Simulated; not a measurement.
# triplet H3O+ at 6 levels

Wanted: a comparison of 6 runs (UHF/3-21G, U-wB97M-V/6-31G, UBLYP/6-31G, UCAM-B3LYP/6-31G, UMP2/6-31G, UCCSDT/6-31G) of triplet H3O+. 

The calculation is run with an electronic-structure code.

## Step 1: The molecule

H3O+: 4 atoms, total charge +1, spin state triplet. As SMILES of the parent species, `[OH3+]`. The coordinates come from a PBE0-D4/def2-TZVP relaxation. That shape belongs to the parent species and isn't relaxed for this state.

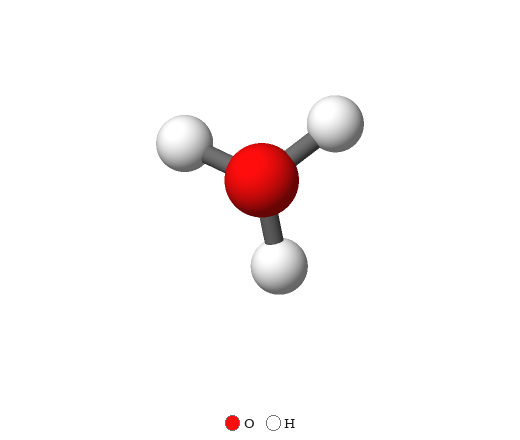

Viewed from a chosen angle; oxygen red, hydrogen white.

## Step 2: A single-point energy at UHF/3-21G (run 1)

Input file in.yaml:

```yaml
crystal:
  periodic: [false, false, false]
  atoms:
    - {symbol: O, position_ang: [0.181970, -0.056700, -0.052760]}
    - {symbol: H, position_ang: [0.219060, 0.918440, 0.015140]}
    - {symbol: H, position_ang: [-0.408890, -0.368290, -0.767380]}
    - {symbol: H, position_ang: [0.007860, -0.493450, 0.805020]}
basis:
  gaussian: {orbitals: 3-21G.json}
total_charge: 1
magnetization: {spin_polarized: true, initial_magnetization: 2}
hamiltonian: {xc: hf}
accuracy: high
```

The basis set 3-21G is read from a file made from the Basis Set Exchange's data (not shown).

Command:

```console
$ dft run in.yaml --threads 1 --pin off --max-ram 3480MiB --events-out events.jsonl --progress --plain --runs-dir runs
```

The log of the run:

```text
Warning: RAYON_NUM_THREADS=1 ignored (pool sized by the plan → 1); use --threads N
Functional definition: HF
  name "HF"
  exchange = exact_x
  correlation = 0
234 factors; integrals over basis functions are off by at most 4.1e-9 eV
mean field evaluation 1: about -2053.4061 eV, gradient 1.5e1 eV
mean field evaluation 2: about -2053.4089 eV, gradient 1.5e1 eV
mean field evaluation 4: about -2054.1402 eV, gradient 7.9e-1 eV
mean field evaluation 8: about -2054.1453 eV, gradient 1.1e-3 eV
mean field -2054.14530634 eV, -75.4884476583 hartree, gradient 2.9e-8 eV, S^2 2.001350; 0 other end points of the search recorded, 0 dependent functions left out
reference -2054.14530634 eV, -75.4884476583 hartree; 6, 4 occupied and 9, 11 virtual orbitals, 234 factors
Total energy: -2054.14530634 eV, -75.4884476583 hartree
```

Run time: 0.06 s. Hardware: 1 thread of Arm Neoverse V2, shared host.

## Step 3: A single-point energy at U-wB97M-V/6-31G (run 2)

in.yaml: that of step 2 with these lines changed.

```diff
@@ -8,6 +8,6 @@
 basis:
-  gaussian: {orbitals: 3-21G.json}
+  gaussian: {orbitals: 6-31G}
 total_charge: 1
 magnetization: {spin_polarized: true, initial_magnetization: 2}
-hamiltonian: {xc: hf}
+hamiltonian: {xc: {name: wB97M-V}}
 accuracy: high
```

Command:

```console
$ dft run in.yaml --threads 1 --pin off --max-ram 3480MiB --events-out events.jsonl --progress --plain --runs-dir runs
```

The log of the run:

```text
Warning: RAYON_NUM_THREADS=1 ignored (pool sized by the plan → 1); use --threads N
Functional definition: wB97M-V
  name "wB97M-V"
  parameter omega = 0.3/bohr
  parameter cx = 0.15
  parameter cx01 = 1.007
  parameter cx10 = 0.259
  parameter css00 = 0.443
  parameter css04 = -1.437
  parameter css10 = -4.535
  parameter css20 = -3.390
  parameter css43 = 4.278
  parameter cos00 = 1.000
  parameter cos10 = 1.358
  parameter cos20 = 2.924
  parameter cos21 = -8.812
  parameter cos60 = -1.390
  parameter cos61 = 9.142
  parameter b = 6.0
  parameter c = 0.01
  gx(w, u) = 1 - cx + cx01*u + cx10*w
  gss(w, u) = css00 + css04*u^4 + css10*w + css20*w^2 + css43*w^4*u^3
  gos(w, u) = cos00 + cos10*w + (cos20 + cos21*u)*w^2 + (cos60 + cos61*u)*w^6
  exchange = spin_sum(e_x_unif_sr(omega)*gx(b97_w, b97_u_x)) + cx*exact_x_sr(omega) + exact_x_lr(omega)
  correlation = spin_sum(e_c_pw_mod_same_spin*gss(b97_w, b97_u_same))
      + integral(e_c_pw_mod_opposite_spin*gos(b97_w_opposite, b97_u_opposite)) + vv10(b, c)
282 factors; integrals over basis functions are off by at most 3.3e-9 eV
123 factors; integrals over basis functions are off by at most 1.6e-9 eV
mean field evaluation 1: about -2071.4059 eV, gradient 2.9e1 eV
mean field evaluation 2: about -2072.7497 eV, gradient 2.2e1 eV
mean field evaluation 4: about -2074.3117 eV, gradient 5.0e-2 eV
mean field evaluation 8: about -2074.3024 eV, gradient 5.2e-4 eV
mean field evaluation 16: about -2074.3024 eV, gradient 1.2e-6 eV
mean field -2074.30235228 eV, -76.2292054337 hartree, gradient 4.2e-8 eV, S^2 2.000459; 0 other end points of the search recorded, 0 dependent functions left out
reference -2074.30235425 eV, -76.2292055061 hartree; 6, 4 occupied and 9, 11 virtual orbitals, 282 factors
Total energy: -2074.30235425 eV, -76.2292055061 hartree
```

Wall time 7.2 s (1 thread of Arm Neoverse V2, shared host); peak memory 0.29 GiB.

Runs 3 to 5 aren't shown in full; the table further down has their settings and results.

## Step 4: The energy at UCCSDT/6-31G (run 6)

Input file job.yaml:

```yaml
crystal:
  periodic: [false, false, false]
  atoms:
    - {symbol: O, position_ang: [0.181970, -0.056700, -0.052760]}
    - {symbol: H, position_ang: [0.219060, 0.918440, 0.015140]}
    - {symbol: H, position_ang: [-0.408890, -0.368290, -0.767380]}
    - {symbol: H, position_ang: [0.007860, -0.493450, 0.805020]}
basis:
  gaussian:
    orbitals: 6-31G
total_charge: 1
magnetization:
  spin_polarized: true
  initial_magnetization: 2
correlation:
  method: ccsdt
  frozen_orbitals: {H: 0, O: 1}
accuracy: high
scf:
  omitted_lower_state_checks: [cluster_reference, increment]
```

Command:

```console
$ dft run job.yaml --threads 1 --pin off --max-ram 3480MiB --events-out events.jsonl --progress --plain --runs-dir runs
```

The log of the run:

```text
Warning: RAYON_NUM_THREADS=1 ignored (pool sized by the plan → 1); use --threads N
[... 11 lines left out ...]
1 core orbitals not correlated: weight in the atoms' cores, before any rotation towards them, 1.000 or more for the frozen orbitals, at most 0.000 for the correlated occupied ones
[... 24 lines left out ...]
Total energy: -2068.04934137 eV, -75.9994115212 hartree
Checks for a lower state left out: cluster_reference, increment
```

Run time: 0.44 s. Hardware: 1 thread of Arm Neoverse V2, shared host.

## Step 5: The series

```tsv
run	level	frozen core orbitals	energy (Eh)	⟨S²⟩	wall time
1	UHF/3-21G	–	-75.488448	2.001	0.06 s
2	U-wB97M-V/6-31G	–	-76.229206	2.000	7.2 s
3	UBLYP/6-31G	–	-76.259889	2.000	0.66 s
4	UCAM-B3LYP/6-31G	–	-76.239973	2.000	0.84 s
5	UMP2/6-31G	1	-75.984139	2.002	0.06 s
6	UCCSDT/6-31G	1	-75.999412	2.002	0.44 s
```

## Step 6: Results

| quantity | value |
| --- | --- |
| run 6: total energy | -75.99941 Eh |
| run 6: correlation energy (1 core orbital frozen) | -116.2 mEh |
| run 6: ⟨S²⟩ of the reference determinant | 2.002 |
| run 6: T1 diagnostic | 0.007 |

Totals of different functionals can't be ranked against each other. All runs together took 9.3 s, the longest 7.2 s.
